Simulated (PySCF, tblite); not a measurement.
**C5H8BrF: geometry, infrared bands and NMR shifts**

What infrared bands and NMR shifts should C5H8BrF (`C/C(=C/CBr)CF`) show?

The runs use tblite 0.8.0 and PySCF 2.14.0, with density-fitted response routines of our own; the level of theory stands in each step. All values are computed, except where a source is named. Atoms are numbered from 0 throughout.

**1. The starting structure**

15 atoms, charge 0, multiplicity 1; geometry from: force field or distance geometry start.

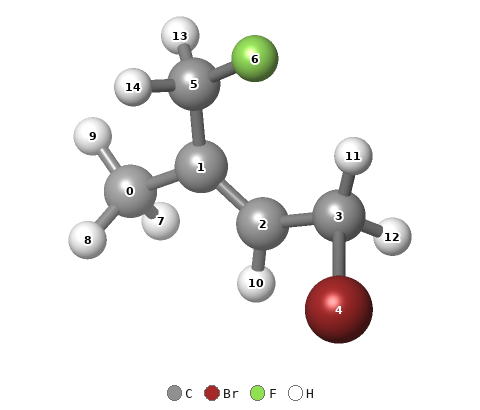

The starting geometry (carbon grey, bromine red, fluorine green, hydrogen white), atoms numbered.

**2. Geometry optimisation with GFN2-xTB**

What the job is given:

```
{"job": {"kind": "relax", "xc": "GFN2-xTB", "basis": "xTB"}, "charge": 0, "multiplicity": 1}
C     -1.586500    -0.957600    -0.442500
C     -0.463800    -0.032300    -0.075200
C      0.758400    -0.504000    -0.276000
C      2.019700     0.183300    -0.017400
Br     3.063900    -0.877600     1.283900
C     -0.829900     1.255500     0.495800
F      0.136000     2.127400     0.864700
H     -1.317200    -1.419500    -1.408300
H     -1.702500    -1.787800     0.280400
H     -2.549700    -0.439700    -0.574700
H      0.822400    -1.522500    -0.716500
H      2.010300     1.220000     0.250100
H      2.613700     0.017000    -0.959700
H     -1.589000     1.713300    -0.186500
H     -1.390200     1.032600     1.460000
```

Started as:

```
OMP_NUM_THREADS=1 python probes_run.py task.json out
```

One launch serves the whole session: the jobs run in the order shown.

Standard output:

```text
step      E/eV     max force
  0    -641.19438    2.576
  1    -641.35774    0.827
  2    -641.39397    0.853
  3    -641.43375    0.613
  4    -641.47667    0.300
  5    -641.48259    0.189
  6    -641.48902    0.171
  7    -641.49321    0.205
  8    -641.49776    0.180
  9    -641.50073    0.135
 10    -641.50291    0.114
 11    -641.50465    0.109
 12    -641.50659    0.126
 13    -641.50874    0.136
 14    -641.51109    0.124
 15    -641.51317    0.099
 16    -641.51452    0.080
 17    -641.51525    0.051
 18    -641.51579    0.054
 19    -641.51642    0.054
 20    -641.51709    0.068
 21    -641.51759    0.068
 22    -641.51786    0.052
 23    -641.51806    0.041
 24    -641.51828    0.040
 25    -641.51854    0.055
 26    -641.51882    0.055
 27    -641.51908    0.048
 28    -641.51930    0.046
 29    -641.51948    0.045
 30    -641.51966    0.039
 31    -641.51985    0.038
 32    -641.52009    0.044
 33    -641.52036    0.043
 34    -641.52067    0.045
 35    -641.52103    0.048
 36    -641.52148    0.062
 37    -641.52199    0.060
 38    -641.52242    0.049
 39    -641.52269    0.037
 40    -641.52288    0.041
 41    -641.52308    0.045
 42    -641.52331    0.047
 43    -641.52360    0.051
 44    -641.52397    0.066
 45    -641.52449    0.090
 46    -641.52510    0.080
 47    -641.52566    0.059
 48    -641.52616    0.059
 49    -641.52668    0.071
 50    -641.52723    0.096
 51    -641.52756    0.097
 52    -641.52833    0.060
 53    -641.52900    0.081
 54    -641.52960    0.068
 55    -641.53049    0.096
 56    -641.53165    0.095
 57    -641.53248    0.139
 58    -641.53435    0.145
 59    -641.53574    0.151
 60    -641.53808    0.206
 61    -641.54016    0.082
 62    -641.54120    0.065
 63    -641.54220    0.116
 64    -641.54287    0.061
 65    -641.54345    0.034
 66    -641.54379    0.032
 67    -641.54394    0.035
 68    -641.54414    0.037
 69    -641.54432    0.039
 70    -641.54449    0.038
 71    -641.54464    0.033
 72    -641.54478    0.025
 73    -641.54488    0.031
 74    -641.54494    0.015
 75    -641.54498    0.015
 76    -641.54502    0.013
 77    -641.54509    0.022
 78    -641.54517    0.031
 79    -641.54527    0.037
 80    -641.54536    0.036
 81    -641.54548    0.029
 82    -641.54563    0.027
 83    -641.54581    0.039
 84    -641.54600    0.037
 85    -641.54595    0.063
 86    -641.54621    0.044
 87    -641.54629    0.036
 88    -641.54656    0.066
 89    -641.54674    0.024
 90    -641.54692    0.030
 91    -641.54729    0.045
 92    -641.54744    0.041
 93    -641.54765    0.047
 94    -641.54695    0.185
 95    -641.54869    0.101
 96    -641.54923    0.088
 97    -641.52088    0.583
 98    -641.54977    0.070
 99    -641.55009    0.067
100    -641.55083    0.097
101    -641.55115    0.036
102    -641.55139    0.035
103    -641.55233    0.075
104    -641.55281    0.042
105    -641.55332    0.053
106    -641.55076    0.328
107    -641.55537    0.118
108    -641.55662    0.086
109    -641.54396    0.646
110    -641.55789    0.084
111    -641.55883    0.085
112    -641.54821    0.686
113    -641.56050    0.076
114    -641.56154    0.076
115    -641.55862    0.505
116    -641.56359    0.081
117    -641.56454    0.102
118    -641.56532    0.408
119    -641.56816    0.142
120    -641.56996    0.111
121    -641.57201    0.343
122    -641.57628    0.055
123    -641.57821    0.040
124    -641.57772    0.232
125    -641.58031    0.076
126    -641.58091    0.076
127    -641.58195    0.105
128    -641.58237    0.070
129    -641.58292    0.047
130    -641.58322    0.027
131    -641.58352    0.044
132    -641.58380    0.042
133    -641.58422    0.046
134    -641.58464    0.048
135    -641.58513    0.053
136    -641.58549    0.035
137    -641.58569    0.038
138    -641.58587    0.036
139    -641.58605    0.040
140    -641.58619    0.022
141    -641.58627    0.017
142    -641.58631    0.017
143    -641.58637    0.015
144    -641.58640    0.014
145    -641.58644    0.013
146    -641.58647    0.012
147    -641.58649    0.017
148    -641.58652    0.020
149    -641.58657    0.023
150    -641.58663    0.021
151    -641.58671    0.025
152    -641.58680    0.029
153    -641.58692    0.030
154    -641.58711    0.031
155    -641.58741    0.045
156    -641.58790    0.046
157    -641.58860    0.061
158    -641.58942    0.057
159    -641.58995    0.074
160    -641.59047    0.126
161    -641.59092    0.083
162    -641.59099    0.070
163    -641.59179    0.031
164    -641.59219    0.076
165    -641.59260    0.055
166    -641.59311    0.042
167    -641.59333    0.029
168    -641.59354    0.049
169    -641.59382    0.044
170    -641.59410    0.051
171    -641.59448    0.050
172    -641.59470    0.038
173    -641.59485    0.057
174    -641.59513    0.043
175    -641.59532    0.050
176    -641.59569    0.057
177    -641.59597    0.038
178    -641.59620    0.070
179    -641.59639    0.063
180    -641.59672    0.049
181    -641.59686    0.056
182    -641.59702    0.042
183    -641.59723    0.032
184    -641.59741    0.025
185    -641.59752    0.018
186    -641.59758    0.015
187    -641.59762    0.027
188    -641.59766    0.011
189    -641.59770    0.011
190    -641.59771    0.010
```

Relaxation path: (not every step is listed)

```
step  energy from step 0 (eV)  largest force (eV/Å)
   0                   0.0000                2.5758
   1                  -0.1634                0.8272
   2                  -0.1996                0.8532
   3                  -0.2394                0.6128
   4                  -0.2823                0.2998
   5                  -0.2882                0.1895
   6                  -0.2946                0.1714
   7                  -0.2988                0.2055
   8                  -0.3034                0.1802
  25                  -0.3242                0.0552
  42                  -0.3289                0.0470
  59                  -0.3414                0.1508
  76                  -0.3506                0.0134
  93                  -0.3533                0.0470
 110                  -0.3635                0.0839
 127                  -0.3876                0.1049
 144                  -0.3920                0.0141
 161                  -0.3965                0.0828
 178                  -0.4018                0.0703
 185                  -0.4031                0.0184
 186                  -0.4032                0.0148
 187                  -0.4032                0.0270
 188                  -0.4033                0.0109
 189                  -0.4033                0.0110
 190                  -0.4033                0.0099
```

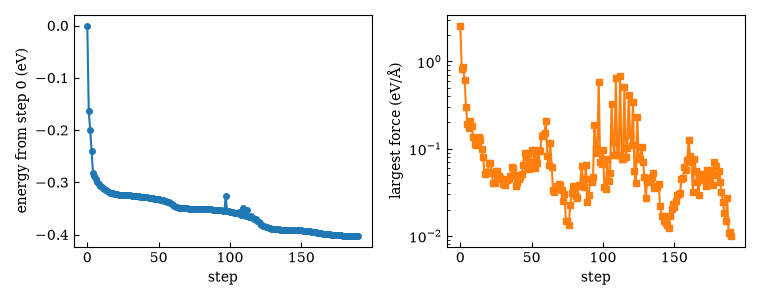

Energy and largest force along the relaxation.

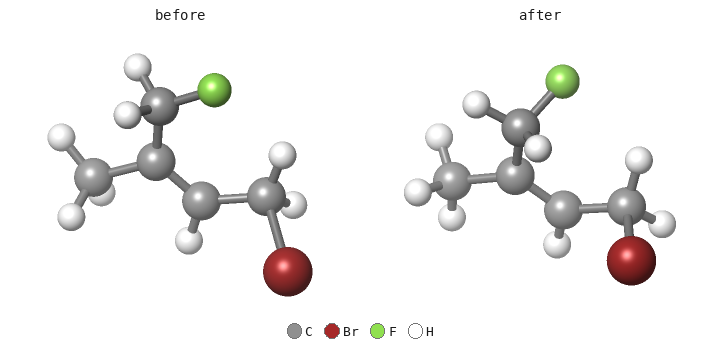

Before and after, at one scale.

Distances of close pairs at the start and the end, largest changes first:

```
  bond  before (Å)  after (Å)  change (Å)
 C1–C5       1.456      1.508      +0.053
C5–H14       1.137      1.097      -0.040
C3–H12       1.126      1.088      -0.039
C2–H10       1.112      1.081      -0.030
 C5–F6       1.353      1.381      +0.028
C5–H13       1.119      1.093      -0.025
 C2–C3       1.459      1.483      +0.024
 C0–H7       1.104      1.086      -0.017
```

The end geometry stands in the next job.

**3. Infrared spectrum with GFN2-xTB**

What the job is given:

```
{"job": {"kind": "ir", "xc": "GFN2-xTB", "basis": "xTB"}, "charge": 0, "multiplicity": 1}
C     -1.667169    -0.903758    -0.610181
C     -0.455558    -0.160171    -0.149740
C      0.780494    -0.535533    -0.472129
C      2.015993     0.157378    -0.032023
Br     2.566702    -0.497275     1.759609
C     -0.720872     1.057806     0.699316
F     -0.264874     2.206154     0.083103
H     -1.391804    -1.778903    -1.192162
H     -2.257986    -1.222782     0.248262
H     -2.292196    -0.254660    -1.223330
H      0.925856    -1.430503    -1.061284
H      1.890620     1.230846     0.082523
H      2.860598    -0.056989    -0.682834
H     -1.792006     1.200825     0.865166
H     -0.202210     0.995554     1.663791
```

Standard output:

```text
mode    cm-1     km/mol
  1      29.6      2.66
  2      78.6     10.04
  3      99.9      3.25
  4     170.1      1.23
  5     210.6      8.13
  6     285.8      4.54
  7     309.0      2.41
  8     364.6      2.70
  9     504.3      5.72
 10     552.9      9.48
 11     589.2      8.91
 12     811.6      2.38
 13     852.8      4.78
 14     913.9      1.35
 15     954.5      8.46
 16    1003.3     36.26
 17    1025.8     45.87
 18    1036.6      3.48
 19    1107.4      1.58
 20    1141.7      0.40
 21    1193.4      1.12
 22    1209.7     39.91
 23    1231.1     13.19
 24    1306.5      6.12
 25    1333.6      3.00
 26    1400.1     10.60
 27    1438.1      5.75
 28    1448.8      4.74
 29    1471.4      6.67
 30    1477.4      6.49
 31    1710.4     19.81
 32    2924.0     23.73
 33    2969.8     19.89
 34    3001.1     15.50
 35    3014.4     13.67
 36    3015.5      7.24
 37    3028.4      0.10
 38    3053.3     15.71
 39    3073.2     21.35
```

Hardware: 1 thread of Arm Neoverse V1, shared host.

The strongest bands and the atoms that carry them (share of the mass-weighted mode):

```
cm⁻¹  km/mol                               atoms
1003    36.3  C5 18 %, H8 16 %, F6 11 %, C2 11 %
1026    45.9           C5 38 %, F6 23 %, H7 12 %
1210    39.9         H12 43 %, H11 40 %, C3 11 %
1710    19.8                    C1 52 %, C2 43 %
2924    23.7                            H14 93 %
2970    19.9                            H13 93 %
3053    15.7                             H7 92 %
3073    21.4                            H10 89 %
```

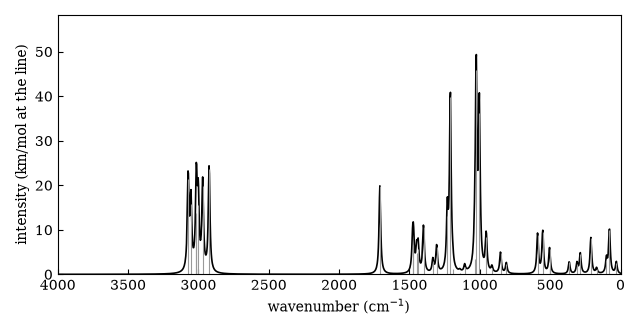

The infrared spectrum from these modes, unscaled. Lines are broadened to a width of 14 cm⁻¹ (Lorentzian).

**4. Shielding tensors: PBE0/pcSseg-1**

Same as in step 3 but for these lines:

```diff
@@ -1,2 +1,2 @@
-{"job": {"kind": "ir", "xc": "GFN2-xTB", "basis": "xTB"}, "charge": 0, "multiplicity": 1}
+{"job": {"kind": "nmr", "xc": "PBE0", "basis": "pcSseg-1"}, "charge": 0, "multiplicity": 1}
 C     -1.667169    -0.903758    -0.610181
```

With the program's defaults for keys left out, this is: GIAO PBE0/pcSseg-1 NMR shielding, non-relativistic, gas phase.

Standard output:

```text
coarse grid: 58312 points
cycle   1  E = -2868.3279829242  dE = -5.164e-01  |g| = 8.285e-01  |ddm| = 3.481e+00
cycle   2  E = -2868.3112150119  dE =  1.677e-02  |g| = 7.172e-01  |ddm| = 8.379e-01
cycle   3  E = -2868.3764974608  dE = -6.528e-02  |g| = 2.113e-01  |ddm| = 5.807e-01
cycle   4  E = -2868.3828089206  dE = -6.311e-03  |g| = 4.042e-02  |ddm| = 1.383e-01
cycle   5  E = -2868.3830375584  dE = -2.286e-04  |g| = 1.319e-02  |ddm| = 4.303e-02
cycle   6  E = -2868.3830795052  dE = -4.195e-05  |g| = 4.106e-03  |ddm| = 1.490e-02
cycle   7  E = -2868.3830833047  dE = -3.800e-06  |g| = 9.853e-04  |ddm| = 3.931e-03
final grid: 123696 points
cycle   8  E = -2868.3830702655  dE =  2.765e-07  |g| = 1.517e-03  |ddm| = 3.428e-03
cycle   9  E = -2868.3830692127  dE =  1.053e-06  |g| = 2.541e-03  |ddm| = 3.686e-03
cycle  10  E = -2868.3830708489  dE = -1.636e-06  |g| = 2.472e-04  |ddm| = 2.259e-03
cycle  11  E = -2868.3830708645  dE = -1.561e-08  |g| = 2.759e-05  |ddm| = 2.600e-04
cycle  12  E = -2868.3830708646  dE = -1.055e-10  |g| = 7.635e-06  |ddm| = 2.259e-05
converged SCF energy = -2868.3830708646

GIAO shielding tensors (ppm)
atom      isotropic    diamagn.    paramagn.     s11        s22        s33       span
  0 C      159.407     246.284     -86.876    140.494    152.490    185.237     44.743
  1 C       36.129     262.190    -226.061    -78.153     31.880    154.660    232.813
  2 C       48.880     253.614    -204.734    -62.915     64.818    144.738    207.653
  3 C      146.587     246.439     -99.852    115.468    148.452    175.841     60.372
  4 Br    2226.544    3122.538    -895.993   1474.330   2146.059   3059.243   1584.913
  5 C      102.628     240.661    -138.033     71.657     83.814    152.412     80.755
  6 F      415.685     473.499     -57.815    359.724    408.994    478.337    118.613
  7 H       29.846      29.832       0.014     25.638     29.075     34.825      9.186
  8 H       29.840      28.769       1.070     26.258     27.896     35.366      9.108
  9 H       29.445      28.619       0.826     25.476     27.623     35.236      9.760
 10 H       25.358      32.929      -7.571     22.055     24.967     29.051      6.996
 11 H       26.951      29.173      -2.222     21.844     25.248     33.761     11.917
 12 H       27.795      28.249      -0.454     21.458     26.569     35.357     13.899
 13 H       26.892      28.920      -2.028     22.953     27.011     30.713      7.760
 14 H       25.923      28.701      -2.778     23.548     26.274     27.947      4.399
```

Wall time 26 s (1 thread of Arm Neoverse V1, shared host); peak memory 0.96 GiB.

Shifts follow as δ = σ(reference) − σ, with reference shieldings (ppm) from runs at the same level and on the same kind of geometry: ¹H TMS 31.72, ¹³C TMS 186.9, ¹⁹F CFCl3 170.9, ⁷⁹Br HBr 2622. The references are single molecules in the gas phase, so shifts against H2O, NH3, PH3, H3PO4 or CFCl3 are not on the usual liquid scales and can be off by tens of ppm. Atoms listed in one row are averaged.

```
     atoms                                  environment  σ (ppm)  δ (ppm)  δ scaled to CDCl3
        C1              fully substituted alkene carbon     36.1    150.8              145.3
        C2                                    alkene CH     48.9    138.0              132.8
        C5                  allylic sp3 CH2 bonded to F    102.6     84.3               80.4
        C3                 allylic sp3 CH2 bonded to Br    146.6     40.3               22.6
        C0                        allylic methyl carbon    159.4     27.5               24.9
       H10                     hydrogen on an alkene CH    25.36     6.36               6.10
  H13, H14   hydrogen on an allylic sp3 CH2 bonded to F    26.41     5.31               5.11
  H11, H12  hydrogen on an allylic sp3 CH2 bonded to Br    27.37     4.34               4.20
H7, H8, H9         hydrogen on an allylic methyl carbon    29.71     2.01               2.00
       Br4                          bromine bonded to C     2227      396                  –
        F6                    fluorine on an sp3 carbon    415.7   -244.7                  –
```

The scaled column applies a straight-line fit of computed shieldings to shifts measured in CDCl3, with any fitted terms for Cl, Br or S neighbours, and one for carbons that bear F (root-mean-square error 0.16 ppm for H, 1.9 ppm for C).

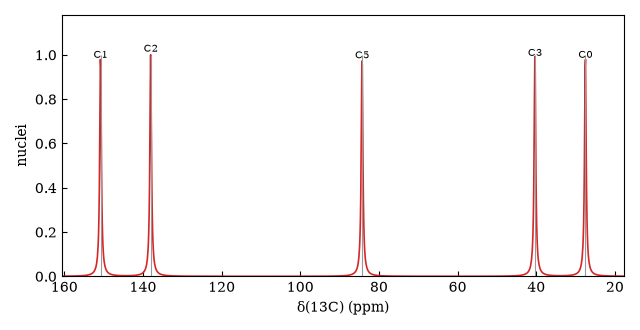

¹³C lines at the computed shifts, without couplings. Lines are broadened to a width of 0.49 ppm (Lorentzian).

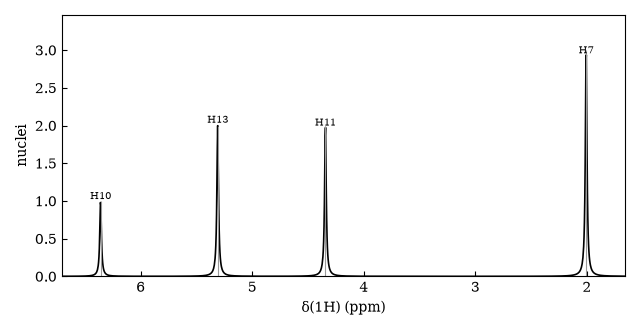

¹H lines at the computed shifts, without couplings. Lines are broadened to a width of 0.02 ppm (Lorentzian).

Charges from the same density, by scheme (e):

```
atoms  Mulliken    IAO  Hirshfeld  ESP fit
   C0     -0.15  -0.42      -0.11    -0.65
   C1     -0.43   0.01       0.01     0.11
   C2     -0.05  -0.16      -0.06    -0.06
   C3     -0.17  -0.29      -0.05    -0.65
  Br4     -0.19  -0.10      -0.08    -0.09
   C5      0.26   0.03       0.03     0.19
   F6     -0.34  -0.33      -0.12    -0.26
```

ESP fit charges:

C0 -0.65; C1 0.11; C2 -0.06; C3 -0.65; Br4 -0.09; C5 0.19; F6 -0.26; H7 0.17; H8 0.19; H9 0.20; H10 0.16; H11 0.29; H12 0.29; H13 0.07; H14 0.04

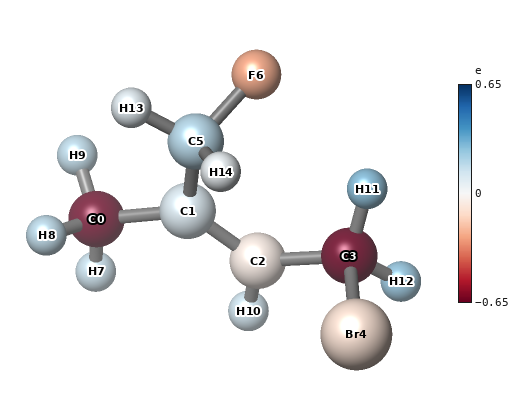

ESP fit charges, as colours on the atoms.

Mayer bond orders: C0–C1 1.08, C1–C2 1.83, C2–C3 1.07, C3–Br4 0.97, C1–C5 1.03, C5–F6 0.88.

**5. What came out**

```
                                                              quantity                               value
                             strongest single infrared mode (GFN2-xTB)                1026 cm⁻¹, 46 km/mol
                                          zero-point energy (GFN2-xTB)                       73.4 kcal/mol
                                ¹³C shifts against TMS (PBE0/pcSseg-1)  150.8, 138.0, 84.3, 40.3, 27.5 ppm
¹H shifts against TMS (PBE0/pcSseg-1, means over atoms taken as alike)          6.36, 5.31, 4.34, 2.01 ppm
                               ⁷⁹Br shifts against HBr (PBE0/pcSseg-1)                             396 ppm
                              ¹⁹F shifts against CFCl3 (PBE0/pcSseg-1)                          -244.7 ppm
```

In words: Over 190 steps the energy fell by 0.403 eV; of the close pairs, C1–C5 changed most, 1.456 to 1.508 Å. All 39 modes are real, so the xTB geometry is a minimum. The strongest single mode, at 1026 cm⁻¹, is carried by C5, F6, H7. GFN2-xTB is a fitted tight-binding method: band positions and strengths are rough. Its intensities can rank the bands wrongly. C3 stands next to heavy halogen, whose spin-orbit shielding this run leaves out, so the computed shift lies too far downfield, most of all for carbon beside Br or I. The most deshielded hydrogen is H10 (hydrogen on an alkene CH), at 6.36 ppm: attached to an sp2 carbon and in the plane of the double bond. At PBE0/pcSseg-1: The widest tensor belongs to Br4: span 1585 ppm, with a paramagnetic part of -896 ppm. Spin-orbit coupling is left out, which matters for shieldings and couplings at and beside the heavy atoms.
